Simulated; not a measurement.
```xyz
10

C    -0.1024   -1.4057    0.9523
O     0.5873   -0.3741    0.2468
Si   -0.2762    0.7657   -0.6394
F    -1.4608    0.0977   -1.2823
S     1.0381    1.5467   -2.1434
Cl   -0.7862    2.2480    0.6810
H    -0.7900   -0.9125    1.6919
H    -0.6858   -1.9700    0.2408
H     0.5611   -1.9911    1.5099
H     1.9980    1.9442   -1.2544
```

Computed with SCF B3LYP, Gaussian basis.

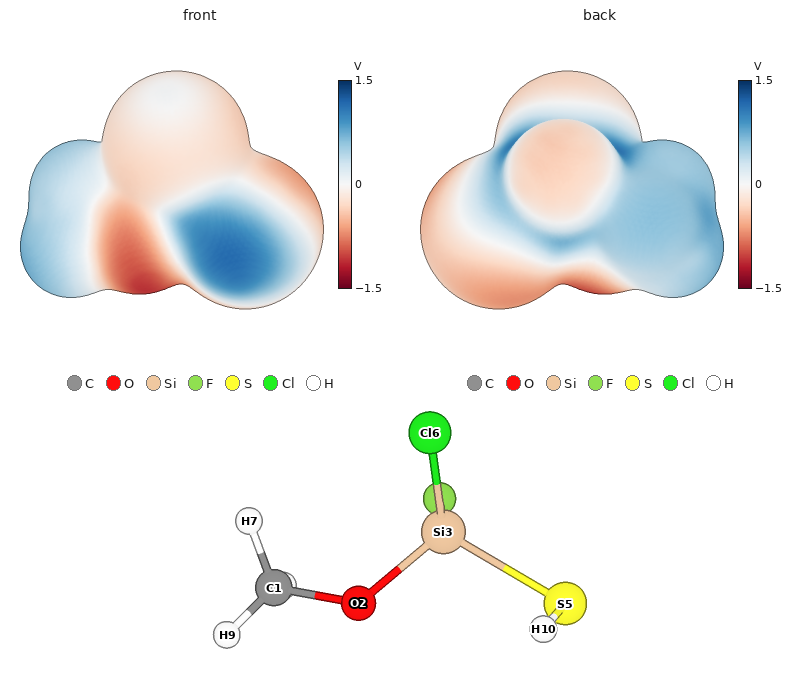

CH4ClFOSSi. The molecular electrostatic potential painted on the density surface at 0.001 e/bohr³, seen from the front and from behind; the colour scale runs from red (negative) to blue (positive). The bare structure is drawn below in the same view.

Which sites attract a positive test charge, and which a negative one?

Answer. A positive charge is drawn to the negative regions and a negative charge to the positive ones. The most negative region (about −1.0 V) lies over O2, the most positive (about +1.1 V) over H10. O2 is a likely acceptor of a hydrogen bond.

The run behind this (10 atoms in its input) needed 4.9 s of wall time on one thread of Arm Neoverse V1. The host was shared, and the program was a development build.
